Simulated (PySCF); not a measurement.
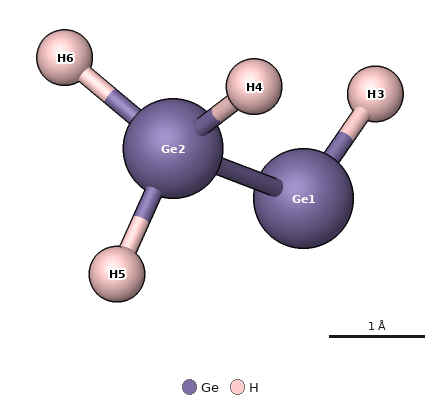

The input geometry (ball-and-stick view, seen at a tilt; atoms are numbered from 1 in the order of the input). Sticks mark near contacts. Bond lengths as drawn: Ge–Ge 2.42 Å and Ge–H 1.54 to 1.55 Å.

**Run report: Ge2H4, EPR calculation**

- system: Ge2H4, multiplicity 3
- method: UKS BHandHLYP, def2-TZVP-core on Ge, pcH-1 on H, non-relativistic, mean-field spin-orbit, GIAO (PySCF 2.14.0)

## The input
```
{"job": {"kind": "epr", "xc": "BHandHLYP"}, "charge": 0, "multiplicity": 3}
Ge     1.373409    -0.842808     0.688556
Ge    -0.683066     0.208561    -0.047932
H      2.704699    -0.670538    -0.090205
H     -0.526819     1.742592    -0.068407
H     -1.781519    -0.184372     0.952655
H     -1.065667    -0.285438    -1.457753
```

The first line tells a small driver script what to run in PySCF; the rest is the geometry in Å.

Machine: 1 CPU thread, shared host.

Run as:
```bash
OMP_NUM_THREADS=1 python <driver script> task.json out
```

## Log
```
UKS, coarse grid
  cycle   1  E = -4156.24172636  |g| = 1.46e+00
  cycle   2  E = -4156.25859024  |g| = 7.10e-01
  cycle   3  E = -4156.30346632  |g| = 2.73e-01
  cycle   4  E = -4156.31229617  |g| = 9.76e-03
  cycle   5  E = -4156.31237610  |g| = 5.10e-03
  cycle   6  E = -4156.31239186  |g| = 2.04e-03
  cycle   7  E = -4156.31240077  |g| = 6.59e-04
UKS, final grid
  cycle   1  E = -4156.31241651  |g| = 3.24e-04
  cycle   2  E = -4156.31241676  |g| = 2.53e-04
  cycle   3  E = -4156.31241682  |g| = 1.33e-04
  cycle   4  E = -4156.31241689  |g| = 2.91e-05
  cycle   5  E = -4156.31241689  |g| = 1.28e-05
E = -4156.31241689 Eh   <S^2> = 2.0045 (exact 2.0000)
g shifts (ppm)      1          2          3
  rmc          -139       -139       -139
  gc             24        -16         18
  oz_so       -4415      10459      11951
  total       -4530      10304      11830
hyperfine (MHz)  atom isotope    a_iso     a_fc   dipolar eigenvalues
    0  73Ge    -135.59    -139.51    -26.10     -9.03     35.13
    1  73Ge     -19.39     -19.66     -7.37      3.20      4.17
    2    1H      59.52      59.41     -4.92     -1.17      6.09
    3    1H      43.76      43.75     -2.15     -0.53      2.68
    4    1H      -8.12      -8.12     -2.08     -1.48      3.56
    5    1H      43.81      43.80     -2.15     -0.53      2.68
zero-field splitting (cm-1)  D = -34.2479  E = -5.1131  (spin-spin 0.1361, spin-orbit -34.3608)
```

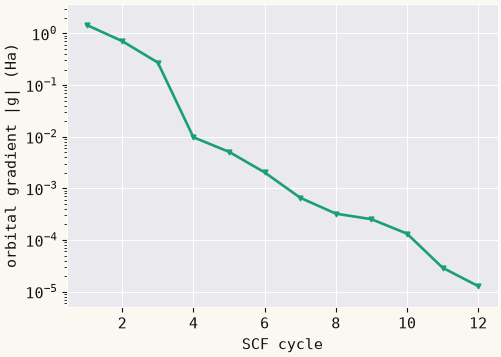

Convergence of the self-consistent field: orbital gradient |g| against the SCF cycle. All cycles printed in the log are drawn one after another.

## Key numbers

```csv
quantity,value
outcome,converged
total energy,−4156.312417 hartree
⟨S²⟩,2.005
isotropic g,2.0082
wall time,2.3 min
peak memory,0.82 GiB
```

Hardware: one thread of Arm Neoverse V1. The machine was shared with other jobs.
